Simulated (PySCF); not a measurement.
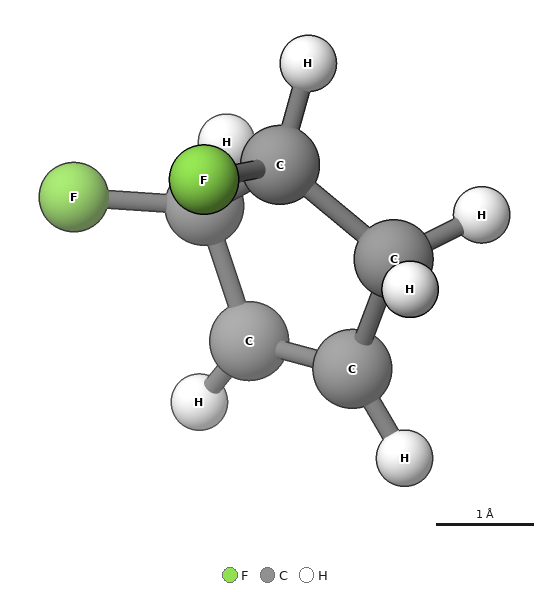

**Figure 1.** The structure (ball-and-stick view, seen at a tilt). Bond lengths as drawn: C–C 1.32 to 1.55 Å, C–F 1.37 Å and C–H 1.07 to 1.10 Å.

**Excited-state calculation, with input and output: C₅H₆F₂**

System: C₅H₆F₂.
Method: TDDFT X3LYP/def2-SVP, vertical, gas phase, core orbitals frozen in the response (PySCF 2.14.0).

The run did not end well. The geometry comes from this level: GFN2-xTB.

The input
```
{"job": {"kind": "uv", "xc": "X3LYP", "basis": "def2-SVP", "nstates": 6, "ntriplets": 5, "tda": false, "scf": {"diis": false, "max_cycle": 75}, "max_iter": 2}, "charge": 0, "multiplicity": 1}
F     -2.118614    -0.288283    -1.049996
C     -1.221960    -0.005147    -0.052273
C     -0.447912     1.259249    -0.296761
C      0.841008     1.088290    -0.058288
C      1.165475    -0.314090     0.362464
C     -0.125010    -1.091860     0.064153
F      0.006217    -1.749910    -1.134266
H     -1.812484     0.057092     0.874043
H     -0.944571     2.155542    -0.618805
H      1.605947     1.839963    -0.135220
H      1.411296    -0.357185     1.424925
H      2.000465    -0.730918    -0.201680
H     -0.364245    -1.862255     0.803978
```

The first line tells a small driver script what to run in PySCF; the rest is the geometry in Å.

Command:
```bash
OMP_NUM_THREADS=1 python <driver script> task.json out
```

Log
```
final grid: 111480 points
cycle   1  E = -393.2490749947  dE =  9.353e-01  |g| = 7.128e-01  |ddm| = 3.841e+00
cycle   2  E = -393.1566788951  dE =  9.240e-02  |g| = 1.055e+00  |ddm| = 1.901e+00
cycle   3  E = -392.9873794199  dE =  1.693e-01  |g| = 1.447e+00  |ddm| = 2.270e+00
cycle   4  E = -392.2155181791  dE =  7.719e-01  |g| = 2.603e+00  |ddm| = 4.628e+00
cycle   5  E = -391.4301600364  dE =  7.854e-01  |g| = 3.216e+00  |ddm| = 5.611e+00
cycle   6  E = -375.1708627629  dE =  1.626e+01  |g| = 8.183e+00  |ddm| = 2.113e+01
cycle   7  E = -332.9752760702  dE =  4.220e+01  |g| = 1.020e+01  |ddm| = 2.561e+01
cycle   8  E = -299.5085689980  dE =  3.347e+01  |g| = 1.178e+01  |ddm| = 4.587e+01
cycle   9  E = -233.3683211676  dE =  6.614e+01  |g| = 1.701e+01  |ddm| = 4.841e+01
cycle  10  E = -234.8959253812  dE = -1.528e+00  |g| = 1.648e+01  |ddm| = 5.295e+01
[... 55 cycles left out ...]
cycle  66  E = -202.1054715855  dE =  1.630e+01  |g| = 1.619e+01  |ddm| = 4.485e+01
cycle  67  E = -218.4047213666  dE = -1.630e+01  |g| = 1.733e+01  |ddm| = 4.485e+01
cycle  68  E = -202.1054715855  dE =  1.630e+01  |g| = 1.619e+01  |ddm| = 4.485e+01
cycle  69  E = -218.4047213666  dE = -1.630e+01  |g| = 1.733e+01  |ddm| = 4.485e+01
cycle  70  E = -202.1054715855  dE =  1.630e+01  |g| = 1.619e+01  |ddm| = 4.485e+01
cycle  71  E = -218.4047213666  dE = -1.630e+01  |g| = 1.733e+01  |ddm| = 4.485e+01
cycle  72  E = -202.1054715855  dE =  1.630e+01  |g| = 1.619e+01  |ddm| = 4.485e+01
cycle  73  E = -218.4047213666  dE = -1.630e+01  |g| = 1.733e+01  |ddm| = 4.485e+01
cycle  74  E = -202.1054715855  dE =  1.630e+01  |g| = 1.619e+01  |ddm| = 4.485e+01
cycle  75  E = -218.4047213666  dE = -1.630e+01  |g| = 1.733e+01  |ddm| = 4.485e+01
SCF not converged, last energy = -218.4047213666
```

Outcome

```csv
quantity,value
outcome,not converged
total energy,−218.404721 hartree
HOMO,−81.07 eV
LUMO,−79.97 eV
dipole moment,264.06 D
hardware,"1 CPU thread, shared host"
wall time,18 s
peak memory,0.6 GiB
```

Some settings of this run were drawn to be unusual or wrong. The run did not converge. At least one of its steps failed, so the values that rest on that step are not results.

Hardware: one thread of AMD EPYC 9R45. The machine was shared with other jobs.
